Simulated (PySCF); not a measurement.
**Single-point calculation, with input and output: LiH**

The run: single-point calculation of LiH. Method and program: revPBE/cc-pVTZ, RKS (PySCF 2.14.0).

A bond length was changed on purpose from its optimised value.

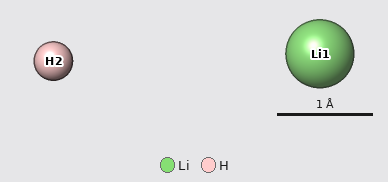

**Figure 1.** The structure (ball-and-stick view, seen at a tilt; atoms are numbered from 1 in the order of the input). Sticks are drawn by distance; a stretched bond gets none, so the picture shows separate pieces.

**Results in brief**

```tsv
quantity	value
outcome	converged
total energy	−8.020916 hartree
basis functions	44
HOMO	−3.88 eV
LUMO	−2.76 eV
dipole moment	7.36 D
hardware	1 thread of Arm Neoverse V1, 24 GiB of memory available, shared host
wall time	2.4 s
peak memory	0.23 GiB
```

**The input (calc.py)**
```python
from pyscf import gto, dft

molecule = gto.M(
    atom='Li 0.000000 0.000000 -1.276600; H 0.000000 0.000000 1.595700',
    verbose=3,
    charge=0,
    spin=0,
    basis='cc-pvtz',
    max_memory=1860,
)

mf = dft.RKS(molecule)
mf.xc = 'revpbe'
mf.grids.level = 5
mf.conv_tol = 1e-10
mf.kernel()
if not mf.converged:
    mf = mf.newton().run(mf.mo_coeff, mf.mo_occ)

etot = mf.e_tot
print('Final energy', etot)
```

Launched with:
```bash
OMP_NUM_THREADS=1 python calc.py
```

**Output**
```
converged SCF energy = -8.02091567692317
Final energy -8.02091567692317
```

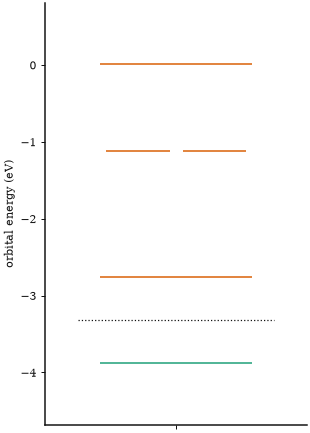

**Figure 2.** Orbital energies near the frontier; the dotted line parts filled from empty levels, and levels within 0.02 eV of each other stand side by side. Highest filled −3.88 eV, lowest empty −2.76 eV, 1.12 eV apart.
